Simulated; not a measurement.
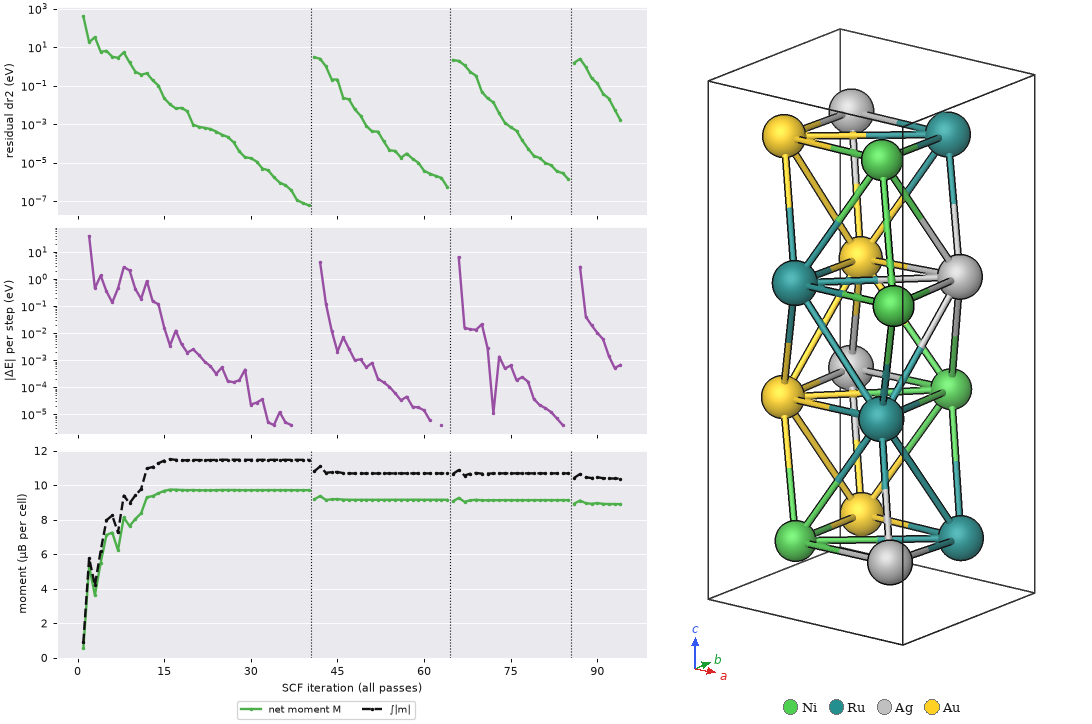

Beside the plot: the structure.

The plot shows the SCF iterations of a calculation: density residual dr2, step-to-step change of the Harris–Foulkes energy, magnetic moments. Each stretch between dotted lines is the SCF of one geometry step of a relaxation. Energy differences below 3 × 10⁻⁶ eV aren't drawn. dr2 is the charge part; the magnetisation has a residual of its own.

- system: NiAgRuAu (P1, 16 atoms in the cell)
- method: unnamed code, DFT r2SCAN, scalar-relativistic, plane waves, PAW; cutoff 500 eV, 3×3×2 k-mesh, Gaussian smearing of 0.1 eV, collinear spins

Question: How did this run end?

Answer: It did not finish: the time limit cut it off after 94 iterations in all. There are 4 passes, of 40, 24, 21 and 9 iterations. In pass 4, the residual is still falling at the last step (down to 1.6 × 10⁻³). The program keeps the magnetisation out of the quasi-Newton mixer until iteration 7 and then restarts the mixer with it.

Question: What happens to the magnetisation?

Answer: The net moment goes from 0.5 to 8.9 μB per cell, though in an unconverged run this needn't be final.

The r2SCAN cell relaxation behind this (16 atoms in its input) was stopped at its time limit after 11 min of wall time on 4 threads of Arm Neoverse V1, with a peak memory of 2.3 GiB. The host was shared, so the time is rough. The program was a development build.
